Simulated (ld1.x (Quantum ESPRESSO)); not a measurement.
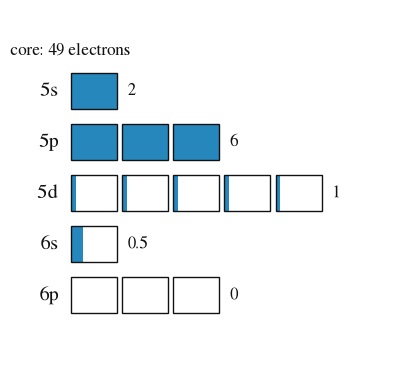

**Figure 1.** The valence shells of the reference configuration: a box for each of the 2l + 1 orbitals, shaded by the share of the shell that is filled, with the electron count at the right.

Nd: pseudopotential generation (part 1 of 2)

Neodymium (Nd, Z = 60), core [Kr] 4d10 4f3, reference valence 5s2 5p6 5d1 6s0.5 6p0 (an ion of charge +1.5), valence charge 11. Computed at this level: TM potential, PW91, non-relativistic, made with ld1.x (Quantum ESPRESSO) 7.5.

### Input file
```
 &input
   title='Nd', zed=60., rel=0, dft='PW91', iswitch=3,
   config='[Xe] 4f3 5d1 6s0.5 6p0',
   nld=3, rlderiv=3.80, eminld=-6.0, emaxld=5.0, deld=0.02
 /
 &inputp
   pseudotype=2, tm=.true., lloc=0,
   nlcc=.true., new_core_ps=.true., rcore=0.80,
   file_pseudopw='Nd.UPF', file_wfcaegen='ae.wfc', file_wfcncgen='nc.wfc', file_beta='beta', file_chi='chi'
 /
3
5P  2  1   6.00   0.00  1.55  1.55  0.0
5D  3  2   1.00   0.00  3.50  3.50  0.0
5S  1  0   2.00   0.00  2.60  2.60  0.0
 &test
   configts(1)='5s2 5p6 5d1 6s0.5 6p0'
 /
```

### Input of the test run
```
 &input
   title='Nd', zed=60., rel=0, dft='PW91', iswitch=2,
   config='[Xe] 4f3 5d1 6s0.5 6p0'
 /
 &test
   file_pseudo='Nd.UPF', nconf=8,
   configts(1)='5s2 5p6 5d1 6s0.5 6p0',
   configts(2)='5s2 5p6 5d1 6s2 6p0',
   configts(3)='5s2 5p6 5d1 6s1 6p0',
   configts(4)='5s2 5p6 5d1 6s0 6p0',
   configts(5)='5s2 5p6 5d1 6s1 6p1',
   configts(6)='5s2 5p6 5d1 6s0 6p1',
   configts(7)='5s2 5p6 5d2 6s1 6p0',
   configts(8)='5s2 5p6 5d1.5 6s1.5 6p0'
 /
```

Hardware: 1 CPU thread, shared host.

Launched with:
```bash
ld1.x < Nd.in > Nd.out
```

### Log
```
     Program LD1 v.7.5
     --------------------------- All-electron run ----------------------------

     Nd

     atomic number is 60.00
     dft =PW91   lsd =0 sic =0 latt =0  beta=0.20 tr2=1.0E-14
     Exchange-correlation= PW91
                           (   1   4   2   2   0   0   0)
     mesh =1257 r(mesh) = 100.04854 a.u. xmin = -7.00 dx = 0.01250
     1 Ry =  13.60569312 eV

     n l     nl                  e(Ry)          e(Ha)          e(eV)
     1 0     1S 1( 2.00)     -3023.7027     -1511.8514    -41139.5715
     2 0     2S 1( 2.00)      -474.8683      -237.4342     -6460.9125
     2 1     2P 1( 6.00)      -450.1546      -225.0773     -6124.6658
     3 0     3S 1( 2.00)      -103.7406       -51.8703     -1411.4631
     3 1     3P 1( 6.00)       -92.9446       -46.4723     -1264.5760
     4 0     4S 1( 2.00)       -21.3072       -10.6536      -289.8996
     4 1     4P 1( 6.00)       -17.2092        -8.6046      -234.1437
     3 2     3D 1(10.00)       -72.8228       -36.4114      -990.8053
     5 0     5S 1( 2.00)        -3.5785        -1.7893       -48.6884
     5 1     5P 1( 6.00)        -2.4627        -1.2313       -33.5064
     4 2     4D 1(10.00)        -9.9785        -4.9892      -135.7638
     4 3     4F 1( 3.00)        -1.4669        -0.7335       -19.9585
     5 2     5D 1( 1.00)        -0.9016        -0.4508       -12.2667
     6 0     6S 1( 0.50)        -0.7936        -0.3968       -10.7973
     6 1     6P 1( 0.00)        -0.5746        -0.2873        -7.8179

     final scf error:  7.9E-15 reached in  41 iterations

     Etot =  -18573.937945 Ry,   -9286.968973 Ha, -252711.299772 eV

     Ekin =   18567.908227 Ry,    9283.954114 Ha,  252629.261273 eV
     Encl =  -43952.815452 Ry,  -21976.407726 Ha, -598008.518932 eV
     Eh   =    7240.869338 Ry,    3620.434669 Ha,   98517.046163 eV
     Exc  =    -429.900059 Ry,    -214.950029 Ha,   -5849.088276 eV

     normalization and overlap integrals

     s(1S/1S) =  1.000000  <r> =   0.0253  <r2> =    0.0009  r(max) =   0.0167
     s(2S/2S) =  1.000000  <r> =   0.1081  <r2> =    0.0137  r(max) =   0.0924
     s(2P/2P) =  1.000000  <r> =   0.0918  <r2> =    0.0102  r(max) =   0.0719
     s(3S/3S) =  1.000000  <r> =   0.2816  <r2> =    0.0904  r(max) =   0.2575
     s(3P/3P) =  1.000000  <r> =   0.2714  <r2> =    0.0852  r(max) =   0.2449
     s(4S/4S) =  1.000000  <r> =   0.6382  <r2> =    0.4590  r(max) =   0.5949
     s(4P/4P) =  1.000000  <r> =   0.6558  <r2> =    0.4884  r(max) =   0.6024
     s(3D/3D) =  1.000000  <r> =   0.2425  <r2> =    0.0691  r(max) =   0.1980
     s(5S/5S) =  1.000000  <r> =   1.5243  <r2> =    2.6082  r(max) =   1.3746
     s(5P/5P) =  1.000000  <r> =   1.7062  <r2> =    3.2928  r(max) =   1.5003
     s(4D/4D) =  1.000000  <r> =   0.7014  <r2> =    0.5699  r(max) =   0.6176
     s(4F/4F) =  1.000000  <r> =   0.9401  <r2> =    1.1373  r(max) =   0.6333
     s(5D/5D) =  1.000000  <r> =   2.4834  <r2> =    7.2041  r(max) =   1.9752
     s(6S/6S) =  1.000000  <r> =   3.9028  <r2> =   17.0526  r(max) =   3.4665
     s(6P/6P) =  1.000000  <r> =   4.6914  <r2> =   24.6168  r(max) =   4.1814

     ------------------------ End of All-electron run ------------------------

     --------------------- Generating NC pseudopotential ---------------------

      Generating local pot.: lloc=0, matching radius rcloc =   2.6000

      Computing core charge for nlcc:

       r > 0.80 : true rho core
      Core charge pseudized with two Bessel functions
      Integrated core pseudo-charge :  30.96

      Wfc   5P  rcut= 1.538  Using Troullier-Martins method

      Wfc   5D  rcut= 3.510  Using Troullier-Martins method

     ------------------- End of pseudopotential generation -------------------

     --------------------------- All-electron run ----------------------------

     Nd

     atomic number is 60.00
     dft =PW91   lsd =0 sic =0 latt =0  beta=0.20 tr2=1.0E-14
     Exchange-correlation= PW91
                           (   1   4   2   2   0   0   0)
     mesh =1257 r(mesh) = 100.04854 a.u. xmin = -7.00 dx = 0.01250
     1 Ry =  13.60569312 eV

     n l     nl                  e(Ry)          e(Ha)          e(eV)
     1 0     1S 1( 2.00)     -3023.7027     -1511.8514    -41139.5715
     2 0     2S 1( 2.00)      -474.8683      -237.4342     -6460.9125
     2 1     2P 1( 6.00)      -450.1546      -225.0773     -6124.6658
     3 0     3S 1( 2.00)      -103.7406       -51.8703     -1411.4631
     3 1     3P 1( 6.00)       -92.9446       -46.4723     -1264.5760
     4 0     4S 1( 2.00)       -21.3072       -10.6536      -289.8996
     4 1     4P 1( 6.00)       -17.2092        -8.6046      -234.1437
     3 2     3D 1(10.00)       -72.8228       -36.4114      -990.8053
     5 0     5S 1( 2.00)        -3.5785        -1.7893       -48.6884
     5 1     5P 1( 6.00)        -2.4627        -1.2313       -33.5064
     4 2     4D 1(10.00)        -9.9785        -4.9892      -135.7638
     4 3     4F 1( 3.00)        -1.4669        -0.7335       -19.9585
     5 2     5D 1( 1.00)        -0.9016        -0.4508       -12.2667
     6 0     6S 1( 0.50)        -0.7936        -0.3968       -10.7973
     6 1     6P 1( 0.00)        -0.5746        -0.2873        -7.8179

     final scf error:  7.9E-15 reached in  41 iterations

     Etot =  -18573.937945 Ry,   -9286.968973 Ha, -252711.299772 eV

     Ekin =   18567.908227 Ry,    9283.954114 Ha,  252629.261273 eV
     Encl =  -43952.815452 Ry,  -21976.407726 Ha, -598008.518932 eV
     Eh   =    7240.869338 Ry,    3620.434669 Ha,   98517.046163 eV
     Exc  =    -429.900059 Ry,    -214.950029 Ha,   -5849.088276 eV

     normalization and overlap integrals

     s(1S/1S) =  1.000000  <r> =   0.0253  <r2> =    0.0009  r(max) =   0.0167
     s(2S/2S) =  1.000000  <r> =   0.1081  <r2> =    0.0137  r(max) =   0.0924
     s(2P/2P) =  1.000000  <r> =   0.0918  <r2> =    0.0102  r(max) =   0.0719
     s(3S/3S) =  1.000000  <r> =   0.2816  <r2> =    0.0904  r(max) =   0.2575
     s(3P/3P) =  1.000000  <r> =   0.2714  <r2> =    0.0852  r(max) =   0.2449
     s(4S/4S) =  1.000000  <r> =   0.6382  <r2> =    0.4590  r(max) =   0.5949
     s(4P/4P) =  1.000000  <r> =   0.6558  <r2> =    0.4884  r(max) =   0.6024
     s(3D/3D) =  1.000000  <r> =   0.2425  <r2> =    0.0691  r(max) =   0.1980
     s(5S/5S) =  1.000000  <r> =   1.5243  <r2> =    2.6082  r(max) =   1.3746
     s(5P/5P) =  1.000000  <r> =   1.7062  <r2> =    3.2928  r(max) =   1.5003
     s(4D/4D) =  1.000000  <r> =   0.7014  <r2> =    0.5699  r(max) =   0.6176
     s(4F/4F) =  1.000000  <r> =   0.9401  <r2> =    1.1373  r(max) =   0.6333
     s(5D/5D) =  1.000000  <r> =   2.4834  <r2> =    7.2041  r(max) =   1.9752
     s(6S/6S) =  1.000000  <r> =   3.9028  <r2> =   17.0526  r(max) =   3.4665
     s(6P/6P) =  1.000000  <r> =   4.6914  <r2> =   24.6168  r(max) =   4.1814

     ------------------------ End of All-electron run ------------------------

     Computing logarithmic derivative in   3.80732
     Computing logarithmic derivative in   3.80732
     Computing the partial wave expansion
       no projector for channel:   0
     R is outside the sphere for l=    1 j= 0.00
     R is outside the sphere for l=    2 j= 0.00

     ---------------------- Testing the pseudopotential ----------------------

     Nd

     atomic number is 60.00   valence charge is 11.00
     dft =PW91   lsd =0 sic =0 latt =0  beta=0.20 tr2=1.0E-14
     mesh =1257 r(mesh) = 100.04854 xmin = -7.00 dx = 0.01250

     n l     nl             e AE (Ry)        e PS (Ry)    De AE-PS (Ry)
     1 0     5S   1( 2.00)       -3.57853       -3.57853        0.00000
     2 1     5P   1( 6.00)       -2.46268       -2.46268        0.00000
     3 2     5D   1( 1.00)       -0.90158       -0.90158        0.00000
     2 0     6S   1( 0.50)       -0.79359       -0.94123        0.14764  !
     3 1     6P   1( 0.00)       -0.57461       -0.62182        0.04722  !

     eps = 8.3E-15  iter = 15

     Etot =  -18573.937945 Ry,   -9286.968973 Ha, -252711.299772 eV
     Etotps =  -170.915638 Ry,     -85.457819 Ha,   -2325.425721 eV

     Ekin =      16.261140 Ry,       8.130570 Ha,     221.244087 eV
     Encl =    -115.858614 Ry,     -57.929307 Ha,   -1576.336742 eV
     Ehrt =      45.109569 Ry,      22.554785 Ha,     613.746957 eV
     Ecxc =    -115.621073 Ry,     -57.810536 Ha,   -1573.104835 eV
     (Ecc =    -104.195668 Ry,     -52.097834 Ha,   -1417.654278 eV)
     Epseu=      -0.806661 Ry,      -0.403331 Ha,     -10.975187 eV

     ---------------------- End of pseudopotential test ----------------------
```

### Output of the test run (extracts)
```
     ---------------------- Testing the pseudopotential ----------------------

     Nd

     atomic number is 60.00   valence charge is 11.00
     dft =PW91   lsd =0 sic =0 latt =0  beta=0.20 tr2=1.0E-14
     mesh =1257 r(mesh) = 100.04854 xmin = -7.00 dx = 0.01250

     n l     nl             e AE (Ry)        e PS (Ry)    De AE-PS (Ry)
     1 0     5S   1( 2.00)       -3.57853       -3.57853        0.00000
     2 1     5P   1( 6.00)       -2.46268       -2.46268        0.00000
     3 2     5D   1( 1.00)       -0.90158       -0.90158        0.00000
     2 0     6S   1( 0.50)       -0.79359       -0.94123        0.14764  !
     3 1     6P   1( 0.00)       -0.57461       -0.62182        0.04721  !

     eps = 7.2E-15  iter = 15

     Etot =  -18573.937946 Ry,   -9286.968973 Ha, -252711.299779 eV
     Etotps =  -170.915638 Ry,     -85.457819 Ha,   -2325.425718 eV

     Ekin =      16.261141 Ry,       8.130570 Ha,     221.244089 eV
     Encl =    -115.858614 Ry,     -57.929307 Ha,   -1576.336742 eV
     Ehrt =      45.109569 Ry,      22.554785 Ha,     613.746956 eV
     Ecxc =    -115.621073 Ry,     -57.810536 Ha,   -1573.104835 eV
     (Ecc =    -104.195668 Ry,     -52.097834 Ha,   -1417.654278 eV)
     Epseu=      -0.806661 Ry,      -0.403331 Ha,     -10.975187 eV

     ---------------------- End of pseudopotential test ----------------------

     ---------------------- Testing the pseudopotential ----------------------

     Nd

     atomic number is 60.00   valence charge is 11.00
     dft =PW91   lsd =0 sic =0 latt =0  beta=0.20 tr2=1.0E-14
     mesh =1257 r(mesh) = 100.04854 xmin = -7.00 dx = 0.01250

     n l     nl             e AE (Ry)        e PS (Ry)    De AE-PS (Ry)
     1 0     5S   1( 2.00)       -2.90273       -2.78908       -0.11365  !
     2 1     5P   1( 6.00)       -1.78916       -1.69131       -0.09786  !
     3 2     5D   1( 1.00)       -0.26788       -0.19812       -0.06977  !
     2 0     6S   1( 2.00)       -0.26792       -0.30546        0.03754  !
     3 1     6P   1( 0.00)       -0.10819       -0.09101       -0.01717  !

     eps = 8.0E-15  iter = 27

     Etot =  -18574.724838 Ry,   -9287.362419 Ha, -252722.005994 eV
     Etotps =  -171.830982 Ry,     -85.915491 Ha,   -2337.879610 eV
     dEtot_ae =      -0.786892 Ry
     dEtot_ps =      -0.915344 Ry,   Delta E=       0.128452 Ry

     Ekin =      16.569191 Ry,       8.284595 Ha,     225.435327 eV
     Encl =    -124.180162 Ry,     -62.090081 Ha,   -1689.557173 eV
     Ehrt =      52.909365 Ry,      26.454683 Ha,     719.868589 eV
     Ecxc =    -116.345831 Ry,     -58.172915 Ha,   -1582.965670 eV
     (Ecc =    -104.195668 Ry,     -52.097834 Ha,   -1417.654278 eV)
     Epseu=      -0.783546 Ry,      -0.391773 Ha,     -10.660683 eV

     ---------------------- End of pseudopotential test ----------------------

     ---------------------- Testing the pseudopotential ----------------------

     Nd

     atomic number is 60.00   valence charge is 11.00
     dft =PW91   lsd =0 sic =0 latt =0  beta=0.20 tr2=1.0E-14
     mesh =1257 r(mesh) = 100.04854 xmin = -7.00 dx = 0.01250

     n l     nl             e AE (Ry)        e PS (Ry)    De AE-PS (Ry)
     1 0     5S   1( 2.00)       -3.33512       -3.28813       -0.04699  !
     2 1     5P   1( 6.00)       -2.22057       -2.18066       -0.03990  !
     3 2     5D   1( 1.00)       -0.67582       -0.64658       -0.02925  !
     2 0     6S   1( 1.00)       -0.61048       -0.71197        0.10150  !
     3 1     6P   1( 0.00)       -0.41027       -0.42828        0.01801  !

     eps = 9.0E-15  iter = 18

     Etot =  -18574.288572 Ry,   -9287.144286 Ha, -252716.070285 eV
     Etotps =  -171.328218 Ry,     -85.664109 Ha,   -2331.039163 eV
     dEtot_ae =      -0.350626 Ry
     dEtot_ps =      -0.412581 Ry,   Delta E=       0.061955 Ry

     Ekin =      16.422350 Ry,       8.211175 Ha,     223.437450 eV
     Encl =    -118.906341 Ry,     -59.453170 Ha,   -1617.803181 eV
     Ehrt =      47.847843 Ry,      23.923921 Ha,     651.003062 eV
     Ecxc =    -115.899990 Ry,     -57.949995 Ha,   -1576.899702 eV
     (Ecc =    -104.195668 Ry,     -52.097834 Ha,   -1417.654278 eV)
     Epseu=      -0.792080 Ry,      -0.396040 Ha,     -10.776792 eV

     ---------------------- End of pseudopotential test ----------------------

     ---------------------- Testing the pseudopotential ----------------------

     Nd

     atomic number is 60.00   valence charge is 11.00
     dft =PW91   lsd =0 sic =0 latt =0  beta=0.20 tr2=1.0E-14
     mesh =1257 r(mesh) = 100.04854 xmin = -7.00 dx = 0.01250

     n l     nl             e AE (Ry)        e PS (Ry)    De AE-PS (Ry)
     1 0     5S   1( 2.00)       -3.83959       -3.89537        0.05578  !
     2 1     5P   1( 6.00)       -2.72145       -2.76815        0.04670  !
     3 2     5D   1( 1.00)       -1.14329       -1.17597        0.03269  !
     2 0     6S   1( 0.00)       -0.99862       -1.18864        0.19003  !
     3 1     6P   1( 0.00)       -0.76025       -0.83105        0.07080  !

     eps = 8.2E-15  iter = 14

     Etot =  -18573.491497 Ry,   -9286.745749 Ha, -252705.225533 eV
     Etotps =  -170.383985 Ry,     -85.191992 Ha,   -2318.192208 eV
     dEtot_ae =       0.446449 Ry
     dEtot_ps =       0.531653 Ry,   Delta E=      -0.085204 Ry

     Ekin =      16.028700 Ry,       8.014350 Ha,     218.081570 eV
     Encl =    -112.550740 Ry,     -56.275370 Ha,   -1531.330823 eV
     Ehrt =      42.269092 Ry,      21.134546 Ha,     575.100299 eV
     Ecxc =    -115.301020 Ry,     -57.650510 Ha,   -1568.750290 eV
     (Ecc =    -104.195668 Ry,     -52.097834 Ha,   -1417.654278 eV)
     Epseu=      -0.830018 Ry,      -0.415009 Ha,     -11.292964 eV

     ---------------------- End of pseudopotential test ----------------------

     ---------------------- Testing the pseudopotential ----------------------

     Nd

     atomic number is 60.00   valence charge is 11.00
     dft =PW91   lsd =0 sic =0 latt =0  beta=0.20 tr2=1.0E-14
     mesh =1257 r(mesh) = 100.04854 xmin = -7.00 dx = 0.01250

     n l     nl             e AE (Ry)        e PS (Ry)    De AE-PS (Ry)
     1 0     5S   1( 2.00)       -2.97789       -2.90704       -0.07085  !
     2 1     5P   1( 6.00)       -1.86337       -1.79954       -0.06382  !
     3 2     5D   1( 1.00)       -0.32912       -0.28057       -0.04855  !
     2 0     6S   1( 1.00)       -0.30799       -0.37231        0.06432  !
     3 1     6P   1( 1.00)       -0.14165       -0.13534       -0.00631  !

     eps = 4.6E-15  iter = 43

     Etot =  -18574.561604 Ry,   -9287.280802 Ha, -252719.785082 eV
     Etotps =  -171.605193 Ry,     -85.802596 Ha,   -2334.807590 eV
     dEtot_ae =      -0.623658 Ry
     dEtot_ps =      -0.689555 Ry,   Delta E=       0.065897 Ry

     Ekin =      16.690142 Ry,       8.345071 Ha,     227.080955 eV
     Encl =    -123.105439 Ry,     -61.552719 Ha,   -1674.934823 eV
     Ehrt =      51.801732 Ry,      25.900866 Ha,     704.798465 eV
     Ecxc =    -116.122606 Ry,     -58.061303 Ha,   -1579.928539 eV
     (Ecc =    -104.195668 Ry,     -52.097834 Ha,   -1417.654278 eV)
     Epseu=      -0.869022 Ry,      -0.434511 Ha,     -11.823648 eV

     ---------------------- End of pseudopotential test ----------------------

     ---------------------- Testing the pseudopotential ----------------------

     Nd

     atomic number is 60.00   valence charge is 11.00
     dft =PW91   lsd =0 sic =0 latt =0  beta=0.20 tr2=1.0E-14
     mesh =1257 r(mesh) = 100.04854 xmin = -7.00 dx = 0.01250

     n l     nl             e AE (Ry)        e PS (Ry)    De AE-PS (Ry)
     1 0     5S   1( 2.00)       -3.40575       -3.41132        0.00557  !
     2 1     5P   1( 6.00)       -2.28968       -2.28945       -0.00023
     3 2     5D   1( 1.00)       -0.73195       -0.72773       -0.00422
     2 0     6S   1( 0.00)       -0.64816       -0.78155        0.13339  !
     3 1     6P   1( 1.00)       -0.44614       -0.47936        0.03322  !

     eps = 8.9E-15  iter = 19

     Etot =  -18574.087050 Ry,   -9287.043525 Ha, -252713.328448 eV
     Etotps =  -171.035183 Ry,     -85.517591 Ha,   -2327.052212 eV
     dEtot_ae =      -0.149104 Ry
     dEtot_ps =      -0.119545 Ry,   Delta E=      -0.029559 Ry

     Ekin =      16.583241 Ry,       8.291620 Ha,     225.626485 eV
     Encl =    -117.850582 Ry,     -58.925291 Ha,   -1603.438847 eV
     Ehrt =      46.791624 Ry,      23.395812 Ha,     636.632482 eV
     Ecxc =    -115.617912 Ry,     -57.808956 Ha,   -1573.061837 eV
     (Ecc =    -104.195668 Ry,     -52.097834 Ha,   -1417.654278 eV)
     Epseu=      -0.941554 Ry,      -0.470777 Ha,     -12.810496 eV

     ---------------------- End of pseudopotential test ----------------------

     ---------------------- Testing the pseudopotential ----------------------

     Nd

     atomic number is 60.00   valence charge is 11.00
     dft =PW91   lsd =0 sic =0 latt =0  beta=0.20 tr2=1.0E-14
     mesh =1257 r(mesh) = 100.04854 xmin = -7.00 dx = 0.01250

     n l     nl             e AE (Ry)        e PS (Ry)    De AE-PS (Ry)
     1 0     5S   1( 2.00)       -2.75579       -2.72300       -0.03279  !
     2 1     5P   1( 6.00)       -1.65084       -1.61932       -0.03152  !
     3 2     5D   1( 2.00)       -0.17390       -0.14749       -0.02641  !
     2 0     6S   1( 1.00)       -0.21892       -0.27527        0.05635  !
     3 1     6P   1( 0.00)       -0.07957       -0.07644       -0.00313

     eps = 4.4E-15  iter = 33

     Etot =  -18574.701171 Ry,   -9287.350585 Ha, -252721.683981 eV
     Etotps =  -171.712967 Ry,     -85.856483 Ha,   -2336.273934 eV
     dEtot_ae =      -0.763225 Ry
     dEtot_ps =      -0.797329 Ry,   Delta E=       0.034104 Ry

     Ekin =      17.117936 Ry,       8.558968 Ha,     232.901385 eV
     Encl =    -125.503876 Ry,     -62.751938 Ha,   -1707.567223 eV
     Ehrt =      53.658828 Ry,      26.829414 Ha,     730.065546 eV
     Ecxc =    -116.303356 Ry,     -58.151678 Ha,   -1582.387771 eV
     (Ecc =    -104.195668 Ry,     -52.097834 Ha,   -1417.654278 eV)
     Epseu=      -0.682499 Ry,      -0.341249 Ha,      -9.285870 eV

     ---------------------- End of pseudopotential test ----------------------

     ---------------------- Testing the pseudopotential ----------------------

     Nd

     atomic number is 60.00   valence charge is 11.00
     dft =PW91   lsd =0 sic =0 latt =0  beta=0.20 tr2=1.0E-14
     mesh =1257 r(mesh) = 100.04854 xmin = -7.00 dx = 0.01250

     n l     nl             e AE (Ry)        e PS (Ry)    De AE-PS (Ry)
     1 0     5S   1( 2.00)       -2.82578       -1.21182       -1.61396  !
     2 1     5P   1( 6.00)       -1.71685       -0.53201       -1.18484  !
     3 2     5D   1( 1.50)       -0.21850       -0.02008       -0.19842  !
     2 0     6S   1( 1.50)       -0.24274       -0.13697       -0.10577  !
     3 1     6P   1( 0.00)       -0.09340       -0.09340        0.00000

     eps = 2.5E-16  iter = 25

     Etot =  -18574.718638 Ry,   -9287.359319 Ha, -252721.921631 eV
     Etotps =  -110.046925 Ry,     -55.023463 Ha,   -1497.264696 eV
     dEtot_ae =      -0.780692 Ry
     dEtot_ps =      60.868712 Ry,   Delta E=     -61.649404 Ry

     Ekin =      -5.851258 Ry,      -2.925629 Ha,     -79.610419 eV
     Encl =       0.000000 Ry,       0.000000 Ha,       0.000000 eV
     Ehrt =       0.000000 Ry,       0.000000 Ha,       0.000000 eV
     Ecxc =    -104.195668 Ry,     -52.097834 Ha,   -1417.654278 eV
     (Ecc =    -104.195668 Ry,     -52.097834 Ha,   -1417.654278 eV)

     ---------------------- End of pseudopotential test ----------------------
```

(Continued in part 2.) Outcome of the run: generated; the pseudo-atom misses its reference levels by up to 2.01 eV (6s, which has no pseudo-wave of its own).

The calculation behind this needed 2.5 s on one thread (processor not recorded).
